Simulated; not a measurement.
**CoW3: one candidate structure**

Where does CoW3 go from the start given, Cu3Au (L1_2) type (Pm-3m, No. 221)?

Computed with an electronic-structure code (DFT PBE, scalar-relativistic, plane waves, PAW, unless a step's input says otherwise).

2 further runs of the same task are left out: 2 that didn't finish.

## 1. The starting structure

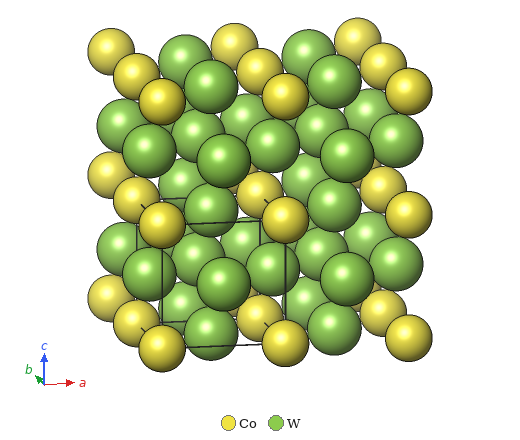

The starting structure, seen slightly off an axis (cobalt yellow, tungsten green). 2×2×2 cells are drawn. Atoms on the faces are drawn again on the opposite ones.

Structure file:

```
CELL_PARAMETERS angstrom
3.84303 0.00000 0.00000
0.00000 3.84303 0.00000
0.00000 0.00000 3.84303
ATOMIC_POSITIONS crystal
Co 0.00000 0.00000 0.00000
W 0.00000 0.50000 0.50000
W 0.50000 0.00000 0.50000
W 0.50000 0.50000 0.00000
```

## 2. Probe: one point at the start

Contents of input.yaml:

```yaml
crystal:
  lattice:
    - [3.843026358, 0.0, 0.0]
    - [0.0, 3.843026358, 0.0]
    - [0.0, 0.0, 3.843026358]
  atoms:
    - { symbol: Co, position: [0.0, 0.0, 0.0], spin: 3.0 }
    - { symbol: W, position: [0.0, 0.5, 0.5] }
    - { symbol: W, position: [0.5, 0.0, 0.5] }
    - { symbol: W, position: [0.5, 0.5, 0.0] }
basis:
  ecutwfc: 420
kpoints:
  mp_grid: { grid: [6, 6, 6] }
hamiltonian:
  xc: pbe
scf:
  occupations: { method: gaussian, width: 0.1 }
  lower_state_search: "off"
output:
  forces: true
  stress: true
  eigenvalues: true
  populations: true
magnetization:
  spin_polarized: true
```

Command:

```console
> dft run input.yaml --threads 1 --pin off --max-ram 2560MiB --backend cpu --events-out ev --progress --plain --runs-dir out
```

Standard output (excerpt; [...] marks lines left out):

```text
[...]
SCF converged after 17 iterations
Magnetization: 0.3052 μB (29.6526 up, 29.3474 down)
Absolute magnetization: 0.3329 μB (∫|ρ↑−ρ↓|, with the PAW one-centre terms)
Spin contamination: 0.0253 ħ² per cell (⟨S²⟩ above its minimum at these occupations)
Per-site moments (μB) at R_I (Å): [(0.2872363095279028, 1.1209398741834318), (0.0061217179027212975, 1.1209398741834318), (0.006121717902721497, 1.1209398741834318), (0.006121717902721334, 1.1209398741834318)]
Free energy (F): -36279.494876 eV
[...]
E sigma→0 (E₀):  -36279.483920 eV
Entropy (-TS):   -0.021913 eV (-5.478 meV/atom)
Fermi energy:    22.119169 eV
[...]
--- Forces (eV/Å), atoms counted from 1 ---
  atom   1  Co    -0.00000000     0.00000000     0.00000000
  atom   2  W      0.00000000     0.00000000    -0.00000000
  atom   3  W      0.00000000    -0.00000000    -0.00000000
  atom   4  W      0.00000000    -0.00000000     0.00000000
[...]
--- Stress (GPa, compression-positive) ---
       13.358925       0.000000       0.000000
       -0.000000      13.358925      -0.000000
        0.000000       0.000000      13.358925
  P = ⅓ Tr σ = 13.3589 GPa (133.589 kbar)
--- Band table (eV; the first three rows and the last of 40) ---
[...]
--- Löwdin populations: 4 sites ---
  site symbol       q [e]    m [muB]
     0     Co     16.6666     0.2810
     1      W     13.9181     0.0089
     2      W     13.9181     0.0089
     3      W     13.9181     0.0089
  spilling = 0.009818 (of n_electrons = 59.000000)
```

Wall time 8.9 s (1 thread of Intel Xeon Platinum 8488C (Sapphire Rapids), shared host); peak memory 0.41 GiB.

Site by site:

```tsv
atom	moment in the atom's sphere (μB)	Löwdin electrons
Co1	0.29	16.67
W2	0.01	13.92
W3	0.01	13.92
W4	0.01	13.92
```

The Löwdin counts miss 0.58 of the 59 electrons, which the atomic orbitals do not span, so they are no charges.

From the probe: pressure 13.4 GPa, largest force 0.00 eV/Å, gap on this mesh none (metal). With stress or forces this large, a rough relaxation on a coarse mesh goes ahead of the careful one.

## 3. Coarse relaxation

Edit input.yaml of step 2 so:

```diff
@@ -6,3 +6,3 @@
   atoms:
-    - { symbol: Co, position: [0.0, 0.0, 0.0], spin: 3.0 }
+    - { symbol: Co, position: [0.0, 0.0, 0.0], spin: 0.32 }
     - { symbol: W, position: [0.0, 0.5, 0.5] }
@@ -13,3 +13,3 @@
 kpoints:
-  mp_grid: { grid: [6, 6, 6] }
+  mp_grid: { grid: [4, 4, 4] }
 hamiltonian:
@@ -26 +26,6 @@
   spin_polarized: true
+relax:
+  adjacent_minimum: "off"
+  f_tol: 0.04
+  max_steps: 70
+  cell: { stress_tol: 0.4 }
```

Command:

```console
> dft run input.yaml --threads 1 --pin off --max-ram 2560MiB --backend cpu --events-out ev --progress --plain --runs-dir out
```

Standard output:

```text
Warning: RAYON_NUM_THREADS=1 ignored (pool sized by the plan → 1); use --threads N
Engine: dft, x86_64-unknown-linux-gnu
Pseudopotentials: kind: paw
Pseudopotential: Co, paw, valence charge 17, recommended cutoff 420 eV (normal), Co.paw
Pseudopotential: W, paw, valence charge 14, recommended cutoff 420 eV (normal), W.paw
Functional definition: PBE
  parameter kappa = 0.804
  parameter beta = 0.06672455060314922
  exchange = pbe_x(kappa = kappa, mu = beta*pi^2/3)
  correlation = pbe_c(beta = beta)
Crystal: 4 atoms, lattice volume = 56.757 Å³
Basis set: ecut = 420 eV, 1141 PW (Γ), exchange–correlation on 54×54×54 points (8 copies of the dense FFT grid, shifted against one another)
Bands: 36, of which v1, the nominal top of the filled ones, is band 30 counted from 1 (29 counted from 0)
Symmetry: 48 space group operations
Space group: Pm-3m (ITA 221), of the structure as read, at distance tolerance 3.8e-5 Å
Magnetic group: BNS 221.92 (UNI 1594), of the structure as read, at distance tolerance 3.8e-5 Å
k-points: 10 of 64
Non-local potential: Co, projectors of the file, l = 0: 3, l = 1: 2, l = 2: 3, l = 3: 1
Non-local potential: W, projectors of the file, l = 0: 3, l = 1: 2, l = 2: 2, l = 3: 1
PAW form: soft (Blöchl's): semilocal exchange-correlation on the pseudo side does not see the compensation charge
PAW one-centre angular grid: Co, 590 points (default); XC on 64 Gauss nodes
PAW one-centre angular grid: W, 590 points (default); XC on 64 Gauss nodes
Initial density: superposition of atomic densities (chi_scale 0.1, normalization cell)
Starting moments: Σ|m| = 0.32 μB on 1 of 4 sites
Initial wavefunctions: pseudopotential atomic-orbital guess
Functional: x = pbe(κ = 0.804, μ = 0.2195149727645171), c = pbe(β = 0.06672455060314922)
SCF iter   1: F=—  HF=-36280.875480 eV  |F-HF|=—  |Δ(HF+E_count)|=         —  Δρ=7.16e-2 (↑5.55e-2 ↓7.16e-2)  dr2=1.12e1  dr2_m=4.63e-2  M=0.171 μB ∫|m|=0.197 μB  β_m=0.30  ethr=3.10e-3  ⟨swp⟩=5.0  Hψ=2336  notcnv=0
preconditioner: auto → Kerker (q_TF=auto, 2.746 Å⁻¹)  [metal: Δε(μ)=0.032 eV  Ē_g=5.302 eV  σ=0.100 eV  W_gap=0.17  n_scr=18 (ndim 8)  ℏωp=25.6 eV  f_vac=0.000  D(μ)=4.75/eV (n_scr^D=56)]
spin=Collinear: Kerker preconditioning applied to the charge; magnetization (m = ρ↑ − ρ↓) channel mixes plain (no charge-response kernel on spin).
SCF iter   2: F=—  HF=-36280.550630 eV  |F-HF|=—  |Δ(HF+E_count)|=   3.25e-1  Δρ=9.14e-2 (↑8.85e-2 ↓9.14e-2)  dr2=1.18e1  dr2_m=2.66e-3  M=0.258 μB ∫|m|=0.304 μB  β_m=1.00  ethr=3.10e-3  ⟨swp⟩=2.7  Hψ=1603  notcnv=0  defer=29
SCF iter   3: F=—  HF=-36279.930263 eV  |F-HF|=—  |Δ(HF+E_count)|=   6.20e-1  Δρ=3.18e-2 (↑2.41e-2 ↓3.18e-2)  dr2=2.45e0  dr2_m=1.47e-2  M=0.227 μB ∫|m|=0.258 μB  β_m=0.30  ethr=3.10e-3  ⟨swp⟩=2.1  Hψ=1197  notcnv=0  defer=30
SCF iter   4: F=—  HF=-36279.643626 eV  |F-HF|=—  |Δ(HF+E_count)|=   2.87e-1  Δρ=3.19e-2 (↑2.13e-2 ↓3.19e-2)  dr2=1.57e0  dr2_m=1.68e-2  M=0.353 μB ∫|m|=0.386 μB  β_m=1.00  ethr=3.10e-3  ⟨swp⟩=2.2  Hψ=1166  notcnv=0  defer=30
SCF iter   5: F=—  HF=-36279.570460 eV  |F-HF|=—  |Δ(HF+E_count)|=   7.32e-2  Δρ=4.24e-3 (↑4.24e-3 ↓2.68e-3)  dr2=1.77e-2  dr2_m=9.93e-4  M=0.350 μB ∫|m|=0.386 μB  β_m=0.30  ethr=2.66e-3  ⟨swp⟩=2.0  Hψ=887  notcnv=0  defer=30
SCF iter   6: F=—  HF=-36279.573576 eV  |F-HF|=—  |Δ(HF+E_count)|=   3.12e-3  Δρ=3.22e-3 (↑3.22e-3 ↓3.04e-3)  dr2=2.48e-2  dr2_m=6.93e-5  M=0.367 μB ∫|m|=0.403 μB  β_m=1.00  ethr=3.00e-5  ⟨swp⟩=2.4  Hψ=1267  notcnv=0  defer=30
SCF iter   7: F=—  HF=-36279.573775 eV  |F-HF|=—  |Δ(HF+E_count)|=   1.99e-4  Δρ=1.77e-3 (↑1.15e-3 ↓1.77e-3)  dr2=3.31e-3  dr2_m=6.65e-5  M=0.369 μB ∫|m|=0.407 μB  β_m=0.30  ethr=3.00e-5  ⟨swp⟩=1.9  Hψ=781  notcnv=0  defer=30
SCF iter   8: F=—  HF=-36279.574669 eV  |F-HF|=—  |Δ(HF+E_count)|=   8.94e-4  Δρ=7.58e-4 (↑7.58e-4 ↓2.05e-4)  dr2=2.14e-4  dr2_m=7.15e-5  M=0.378 μB ∫|m|=0.416 μB  β_m=1.00  ethr=5.61e-6  ⟨swp⟩=1.4  Hψ=706  notcnv=0  defer=30
SCF iter   9: F=—  HF=-36279.575051 eV  |F-HF|=—  |Δ(HF+E_count)|=   3.82e-4  Δρ=7.02e-4 (↑7.02e-4 ↓2.48e-4)  dr2=1.40e-4  dr2_m=1.11e-4  M=0.387 μB ∫|m|=0.426 μB  β_m=1.00  ethr=3.63e-7  ⟨swp⟩=2.0  Hψ=1246  notcnv=0  defer=30
SCF iter  10: F=—  HF=-36279.575258 eV  |F-HF|=—  |Δ(HF+E_count)|=   2.07e-4  Δρ=6.41e-4 (↑4.64e-4 ↓6.41e-4)  dr2=2.18e-5  dr2_m=1.57e-4  M=0.395 μB ∫|m|=0.436 μB  β_m=1.00  ethr=2.37e-7  ⟨swp⟩=1.9  Hψ=772  notcnv=0  defer=30
SCF iter  11: F=—  HF=-36279.575456 eV  |F-HF|=—  |Δ(HF+E_count)|=   1.98e-4  Δρ=1.07e-3 (↑1.24e-4 ↓1.07e-3)  dr2=4.95e-4  dr2_m=1.62e-4  M=0.403 μB ∫|m|=0.445 μB  β_m=1.00  ethr=3.70e-8  ⟨swp⟩=2.0  Hψ=1269  notcnv=0  defer=30
SCF iter  12: F=—  HF=-36279.575589 eV  |F-HF|=—  |Δ(HF+E_count)|=   1.33e-4  Δρ=6.89e-4 (↑2.15e-4 ↓6.89e-4)  dr2=1.46e-4  dr2_m=1.03e-4  M=0.410 μB ∫|m|=0.453 μB  β_m=1.00  ethr=3.70e-8  ⟨swp⟩=2.0  Hψ=1230  notcnv=0  defer=30
SCF iter  13: F=—  HF=-36279.575750 eV  |F-HF|=—  |Δ(HF+E_count)|=   1.62e-4  Δρ=9.99e-4 (↑1.12e-4 ↓9.99e-4)  dr2=5.94e-4  dr2_m=1.29e-4  M=0.417 μB ∫|m|=0.461 μB  β_m=1.00  ethr=3.70e-8  ⟨swp⟩=2.0  Hψ=857  notcnv=0  defer=30
SCF iter  14: F=—  HF=-36279.575860 eV  |F-HF|=—  |Δ(HF+E_count)|=   1.10e-4  Δρ=9.35e-4 (↑1.36e-4 ↓9.35e-4)  dr2=6.03e-4  dr2_m=9.81e-5  M=0.423 μB ∫|m|=0.468 μB  β_m=1.00  ethr=3.70e-8  ⟨swp⟩=2.0  Hψ=856  notcnv=0  defer=30
SCF iter  15: F=—  HF=-36279.575974 eV  |F-HF|=—  |Δ(HF+E_count)|=   1.14e-4  Δρ=1.01e-3 (↑2.08e-4 ↓1.01e-3)  dr2=8.16e-4  dr2_m=9.25e-5  M=0.428 μB ∫|m|=0.475 μB  β_m=1.00  ethr=3.70e-8  ⟨swp⟩=2.0  Hψ=838  notcnv=0  defer=30
SCF iter  16: F=—  HF=-36279.576090 eV  |F-HF|=—  |Δ(HF+E_count)|=   1.15e-4  Δρ=1.16e-3 (↑3.49e-4 ↓1.16e-3)  dr2=1.31e-3  dr2_m=9.38e-5  M=0.434 μB ∫|m|=0.481 μB  β_m=1.00  ethr=3.70e-8  ⟨swp⟩=2.0  Hψ=840  notcnv=0  defer=30
SCF iter  17: F=—  HF=-36279.576145 eV  |F-HF|=—  |Δ(HF+E_count)|=   5.52e-5  Δρ=9.63e-4 (↑3.26e-4 ↓9.63e-4)  dr2=9.55e-4  dr2_m=5.79e-5  M=0.438 μB ∫|m|=0.487 μB  β_m=0.30  ethr=3.70e-8  ⟨swp⟩=2.0  Hψ=862  notcnv=0  defer=30
Mixer restart at iter 17: flushing history
spin-set hold released at iteration 17 (site moments' squared step at or under half its running peak, from the soft ceiling on): the magnetisation degrees of freedom join the quasi-Newton model from the next iteration; the mixer history was flushed
SCF iter  18: F=—  HF=-36279.576285 eV  |F-HF|=—  |Δ(HF+E_count)|=   1.40e-4  Δρ=1.05e-3 (↑1.05e-3 ↓7.15e-4)  dr2=1.23e-3  dr2_m=1.55e-5  M=0.437 μB ∫|m|=0.487 μB  β_m=0.28  ethr=3.70e-8  ⟨swp⟩=2.8  Hψ=1304  notcnv=0  defer=30
SCF iter  19: F=—  HF=-36279.576283 eV  |F-HF|=—  |Δ(HF+E_count)|=   1.68e-6  Δρ=1.10e-3 (↑1.23e-4 ↓1.10e-3)  dr2=7.07e-4  dr2_m=1.59e-4  M=0.442 μB ∫|m|=0.492 μB  β_m=0.03  ethr=3.70e-8  ⟨swp⟩=2.5  Hψ=1292  notcnv=0  defer=30
SCF iter  20: F=—  HF=-36279.576273 eV  |F-HF|=—  |Δ(HF+E_count)|=   1.04e-5  Δρ=6.00e-4 (↑3.67e-4 ↓6.00e-4)  dr2=7.88e-5  dr2_m=1.15e-4  M=0.442 μB ∫|m|=0.492 μB  β_m=0.07  ethr=3.70e-8  ⟨swp⟩=2.0  Hψ=1213  notcnv=0  defer=30
SCF iter  21: F=—  HF=-36279.576333 eV  |F-HF|=—  |Δ(HF+E_count)|=   5.99e-5  Δρ=3.69e-4 (↑3.69e-4 ↓3.21e-4)  dr2=1.55e-5  dr2_m=5.65e-5  M=0.446 μB ∫|m|=0.498 μB  β_m=0.10  ethr=3.70e-8  ⟨swp⟩=2.0  Hψ=858  notcnv=0  defer=30
SCF iter  22: F=—  HF=-36279.576420 eV  |F-HF|=—  |Δ(HF+E_count)|=   8.66e-5  Δρ=3.23e-4 (↑3.23e-4 ↓3.04e-4)  dr2=4.95e-6  dr2_m=4.84e-5  M=0.453 μB ∫|m|=0.508 μB  β_m=0.57  ethr=2.63e-8  ⟨swp⟩=2.0  Hψ=1265  notcnv=0  defer=30
SCF iter  23: F=—  HF=-36279.576505 eV  |F-HF|=—  |Δ(HF+E_count)|=   8.52e-5  Δρ=5.31e-5 (↑5.31e-5 ↓2.35e-5)  dr2=2.06e-6  dr2_m=5.60e-7  M=0.469 μB ∫|m|=0.531 μB  β_m=0.69  ethr=8.39e-9  ⟨swp⟩=3.0  Hψ=1462  notcnv=0  defer=30
iter 24 did not close the SCF: its close was put off for a magnetic moment that had not settled (scf_convergence_deferred on its scf_iter line)
SCF iter  24: F=-36279.576506 eV  HF=-36279.576506 eV  |F-HF|=5.34e-8  |Δ(HF+E_count)|=   1.20e-6  Δρ=1.47e-5 (↑1.30e-5 ↓1.47e-5)  dr2=1.89e-8  dr2_m=8.84e-8  M=0.469 μB ∫|m|=0.531 μB  β_m=0.84  ethr=1.69e-10  ⟨swp⟩=8.4  Hψ=3142  notcnv=0
SCF iter  25: F=—  HF=-36279.576506 eV  |F-HF|=—  |Δ(HF+E_count)|=   1.26e-7  Δρ=1.36e-5 (↑1.36e-5 ↓1.11e-5)  dr2=2.95e-7  dr2_m=1.96e-9  M=0.468 μB ∫|m|=0.530 μB  β_m=0.80  ethr=3.21e-11  ⟨swp⟩=2.8  Hψ=1296  notcnv=0
SCF iter  26: F=-36279.576506 eV  HF=-36279.576506 eV  |F-HF|=1.19e-9  |Δ(HF+E_count)|=   1.05e-8  Δρ=1.05e-6 (↑1.05e-6 ↓9.93e-7)  dr2=1.44e-9  dr2_m=1.22e-10  M=0.468 μB ∫|m|=0.530 μB  ethr=3.21e-11  ⟨swp⟩=1.9  Hψ=2071  notcnv=0
SCF 1 converged in 26 iterations: F = -36279.576506 eV  dr2 = 1.44e-9
relax step   1: F+E_penalty+E_count = -36279.57650603 eV  Δ(F+E_penalty+E_count) = +0.000e0 eV  max|allowed force component| = 1.494e-28 eV/Å  Δτ_max = 0.0000 Å  P = +13.087 GPa  Ω = 56.757 Å³  (26 SCF iters, dr2 threshold 1.00e-7 eV, accepted)
[... 27 lines left out ...]
relax step   2: F+E_penalty+E_count = -36279.49010609 eV  Δ(F+E_penalty+E_count) = +8.640e-2 eV  max|allowed force component| = 2.340e-29 eV/Å  Δτ_max = 0.0000 Å  P = -14.806 GPa  Ω = 62.920 Å³  energy of the carried Pulay correction = -3.403e-3 eV  (14 SCF iters, dr2 threshold 4.00e-7 eV, rejected (line search))
[... 22 lines left out ...]
relax step   3: F+E_penalty+E_count = -36279.67135266 eV  Δ(F+E_penalty+E_count) = -9.485e-2 eV  max|allowed force component| = 7.724e-30 eV/Å  Δτ_max = 0.0000 Å  P = -1.214 GPa  Ω = 59.491 Å³  energy of the carried Pulay correction = -1.554e-3 eV  (14 SCF iters, accepted)
[... 18 lines left out ...]
relax step   4: F+E_penalty+E_count = -36279.67248207 eV  Δ(F+E_penalty+E_count) = -1.129e-3 eV  max|allowed force component| = 1.109e-29 eV/Å  Δτ_max = 0.0000 Å  P = -0.018 GPa  Ω = 59.235 Å³  energy of the carried Pulay correction = -1.412e-3 eV  (10 SCF iters, dr2 threshold 4.00e-7 eV, accepted)
[... 12 lines left out ...]
relax step   5: F+E_penalty+E_count = -36279.67401783 eV  Δ(F+E_penalty+E_count) = -1.536e-3 eV  max|allowed force component| = 9.203e-30 eV/Å  Δτ_max = 0.0000 Å  P = +0.003 GPa  Ω = 59.235 Å³  stress off target by 3.01e-3 GPa  SCF on the basis re-selected at this cell (its energy is not comparable with the rows above)  (7 SCF iters)
basis re-selected at this cell: Δ(F+E_penalty+E_count) = -1.536e-3 eV, ΔP = +0.021 GPa vs the last step (what re-selecting the basis moved, of the pressure what is left beyond the Pulay correction that the steps carried, after the strain that the cell walked since its last selection, with what the two solves' SCF thresholds leave and, on support functions, any second-order correction that the steps lacked; it is no measure of the basis error at this ecutwfc). This SCF's stress stands 3.01e-3 GPa from its target on what of the cell is left free (relax.cell.stress_tol is 4.00e-1 GPa) and its largest allowed force component is 9.20e-30 eV/Å (relax.f_tol is 4.00e-2 eV/Å): within both
SCF converged after 7 iterations
Magnetization: 0.5028 μB (29.7514 up, 29.2486 down)
Absolute magnetization: 0.5937 μB (∫|ρ↑−ρ↓|, with the PAW one-centre terms)
Spin contamination: 0.0159 ħ² per cell (⟨S²⟩ above its minimum at these occupations)
Per-site moments (μB) at R_I (Å): [(0.46051219091758727, 1.1370221507395015), (0.014608924351772785, 1.1370221507395015), (0.014608924351772834, 1.1370221507395015), (0.014608924351772686, 1.1370221507395015)]
Free energy (F): -36279.674018 eV
Harris-Foulkes:  -36279.674018 eV  (|F-HF|=2.47e-10)
Internal energy: -36279.663601 eV  (E = F + TS)
E sigma→0 (E₀):  -36279.668809 eV
Entropy (-TS):   -0.010417 eV (-2.604 meV/atom)
Fermi energy:    21.056422 eV
--- Per-component energies (eV) ---
  E_band       = -483.403531
  E_kinetic    = 1803.836588
  E_local      = -5000.387681  (includes V_loc(G=0)·N_el)
  E_nonlocal   = 454.777985
  E_hartree    = 2020.305404
  E_xc         = -959.607889
  E_vxc        = -921.372892  (∫ρ·V_xc dr)
  E_paw        = -27201.077189  (= ΣΔE_a)
  E_vpaw       = -860.867354  (= ΣTr[D̂ρ^β])
  E_aug_tail   = -0.000102  (compensation charges beyond the density's cutoff)
  E_ewald      = -7397.510716
  E_smearing   = -0.010417  (= −TS)
  E_closure    = -0.000000  (closes the sum)
  Σ components = -36279.674018   (vs F -36279.674018, Δ=0.00e0)
--- Forces (eV/Å), atoms counted from 1 ---
  atom   1  Co     0.00000000     0.00000000     0.00000000
  atom   2  W     -0.00000000     0.00000000     0.00000000
  atom   3  W      0.00000000    -0.00000000     0.00000000
  atom   4  W     -0.00000000     0.00000000     0.00000000
  max |Σ_I F_I| component: 1.37e-29 eV/Å
--- Stress (GPa, compression-positive) ---
        0.003006       0.000000      -0.000000
        0.000000       0.003006      -0.000000
       -0.000000      -0.000000       0.003006
  P = ⅓ Tr σ = 0.0030 GPa (0.030 kbar)
--- Band table (eV; the first three rows and the last of 20) ---
  k-point 0 ↑: bands = ["-73.8415", "-52.5109", "-52.3454", "-52.3454", "-37.1081", "-37.1081", "-37.1081", "-17.2405", "-17.2405", "-17.2405", "-16.5855", "-16.5855", "-16.5855", "-16.1902", "-16.1902", "-16.1902", "12.0873", "14.9757", "16.1220", "16.1220", "16.6831", "16.6831", "16.6831", "19.8919", "19.8919", "19.8919", "21.2004", "21.2004", "23.9213", "23.9213", "23.9213", "24.0865", "24.0865", "24.0865", "25.2462", "25.2462"]
[... 3 lines left out ...]
--- Relaxed structure (4 steps of the walk, 3 accepted, 1 SCFs on fresh bases) ---
  F+E_penalty+E_count = -36279.67401783 eV   max|allowed force component| = 9.203e-30 eV/Å   (the final SCF, on the basis selected at the relaxed cell)
  cell:  # Å, volume = 59.2352 Å³
    - [3.898162778895584, 9.629649721936178e-35, -2.728400754548584e-34]
    - [9.629649721936178e-35, 3.898162778895584, 0.0]
    - [-2.728400754548584e-34, 0.0, 3.898162778895584]
  atoms:
    - { symbol: Co, position: [-2.1412757802264998e-46, 4.0282453875519314e-48, -1.6617439536125832e-47] }
    - { symbol: W, position: [2.8967423927979216e-47, 0.5, 0.5] }
    - { symbol: W, position: [0.5, -9.26380248517955e-48, 0.5] }
    - { symbol: W, position: [0.5, 0.5, 2.3734150625618697e-48] }
--- Löwdin populations: 4 sites ---
  site symbol       q [e]    m [muB]
     0     Co     16.6718     0.4555
     1      W     13.9230     0.0191
     2      W     13.9230     0.0191
     3      W     13.9230     0.0191
  spilling = 0.009476 (of n_electrons = 59.000000)
```

Wall time 21 s (1 thread of Intel Xeon Platinum 8488C (Sapphire Rapids), shared host); peak memory 0.38 GiB.

Relaxation path:

| step | energy from step 1 (eV/cell) | largest force component (eV/Å) | pressure (GPa) | volume (Å³) |
| --- | --- | --- | --- | --- |
| 1 | 0.0000 | 0.0000 | 13.09 | 56.76 |
| 2 | 0.0864 | 0.0000 | -14.81 | 62.92 |
| 3 | -0.0948 | 0.0000 | -1.21 | 59.49 |
| 4 | -0.0960 | 0.0000 | -0.02 | 59.24 |
| 5 | -0.0975 | 0.0000 | 0.00 | 59.24 |

Step 1 is the start. Step 5 repeats the geometry before it on a plane-wave basis chosen anew for that cell, so its energy need not be comparable with the rows above. Step 2 was tried and not accepted.

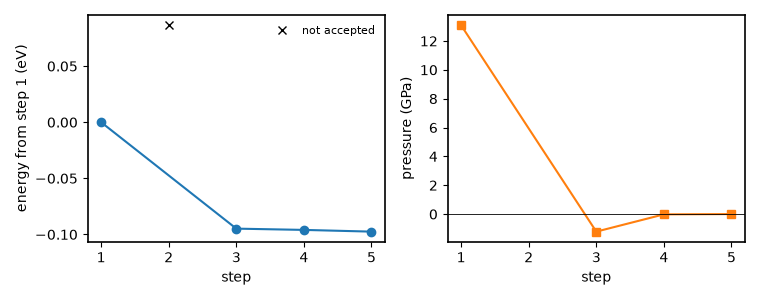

Energy and pressure along the relaxation.

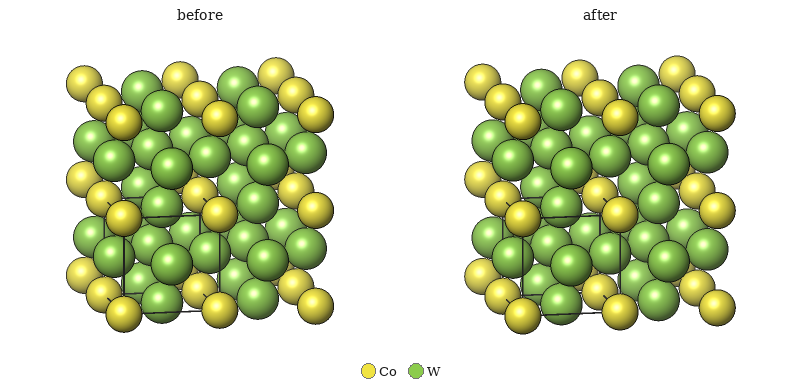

Before and after, at one scale. The change is too small to see at this scale.

|  | before | after | change |
| --- | --- | --- | --- |
| a (Å) | 3.843 | 3.898 | +1.4 % |
| b (Å) | 3.843 | 3.898 | +1.4 % |
| c (Å) | 3.843 | 3.898 | +1.4 % |
| volume (Å³/atom) | 14.19 | 14.81 | +4.4 % |
| shortest distance (Å) | 2.717 | 2.756 | +1.4 % |
| space group (0.01 Å) | Pm-3m | Pm-3m | same |

The run keeps the 48 symmetry operations of the start, so it could not have lowered the symmetry.

By site:

```tsv
atom	moment in the atom's sphere (μB)	Löwdin electrons
Co1	0.46	16.67
W2	0.01	13.92
W3	0.01	13.92
W4	0.01	13.92
```

The Löwdin counts miss 0.56 of the 59 electrons, which the atomic orbitals do not span, so they are no charges.

[end of part 1 of 2]
